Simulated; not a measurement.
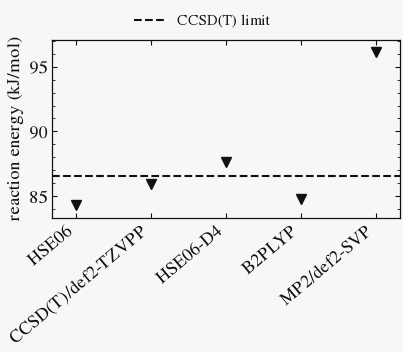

Electronic reaction energy of CH₆BNO (CB(N)O) + H₂ ([H][H]) → CH₅BO (CBO) + NH₃ (N) (SMILES in brackets) at several levels (functionals in def2-TZVPP unless a basis is named), isolated molecules at PBE0-D4 triple-zeta geometries, minima by their frequencies, no zero-point or thermal terms. The line is frozen-core CCSD(T) at the basis limit (MP2 extrapolated from triple and quadruple zeta, plus CCSD(T) less MP2 in a smaller set). B2PLYP holds a correlation term that converges slowly with the basis, so part of the distance to the limit is basis error. No dispersion term is added to HSE06 and B2PLYP. The distance of CCSD(T)/def2-TZVPP and MP2/def2-SVP to the limit includes basis error.

What do zero-point energy and temperature add?

Zero-point change 14.2 kJ/mol; at 298.15 K and 1 bar the CCSD(T) limit plus thermal terms gives an enthalpy of reaction of 99.0 and a free energy of 89.5 kJ/mol (harmonic PBE0-D4 modes, ideal gas).

Give the values.

| level | kJ/mol | less CCSD(T) limit |
| --- | --- | --- |
| HSE06 | 84.3 | −2.3 |
| CCSD(T)/def2-TZVPP | 85.9 | −0.6 |
| HSE06-D4 | 87.7 | 1.1 |
| B2PLYP | 84.8 | −1.8 |
| MP2/def2-SVP | 96.1 | 9.5 |
| CCSD(T) limit | 86.6 | 0.0 |
